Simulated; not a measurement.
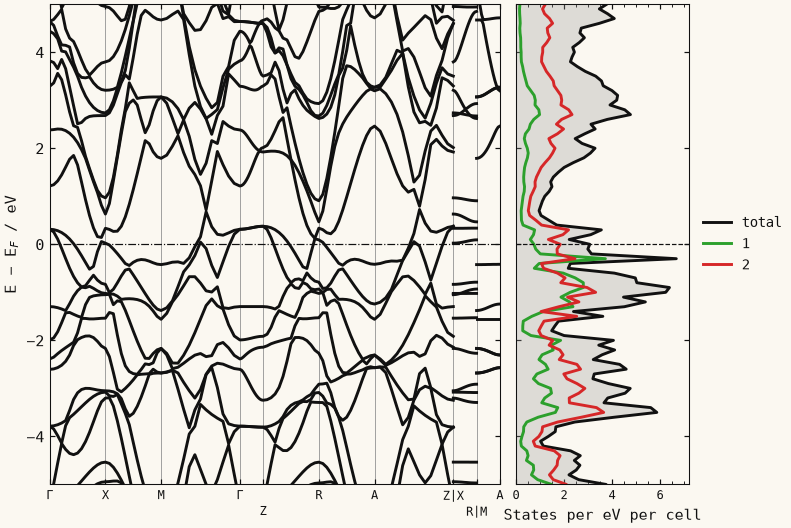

Band structure and density of states. Energies are counted from the Fermi level. The partial curves are projected on Löwdin-orthogonalised atomic shells.

The material is KP₄Ru, space group P4/mmm (No. 123), 6 atoms in the cell; a = 3.67 Å, b = 3.67 Å, c = 8.79 Å, α = 90.00°, β = 90.00°, γ = 90.00°.

Level of theory: DFT PBE, scalar-relativistic, plane waves, PAW, no spin polarisation, 10×10×4 k mesh, Gaussian smearing of 0.1 eV.

### Assign each number in the legend. The candidates: P 3p, Ru 4d.

1 is Ru 4d; 2 is P 3p.

### Metal, semiconductor or insulator?

A metal: 2 bands cross the Fermi level along this path.

The structure is an invented one, so it need not be a known or stable phase.

Run time: the PBE single point behind this (6 atoms in its input) took 66 s on one thread of Arm Neoverse V2, with a peak memory of 0.59 GiB. The host was shared, and the program was a development build.
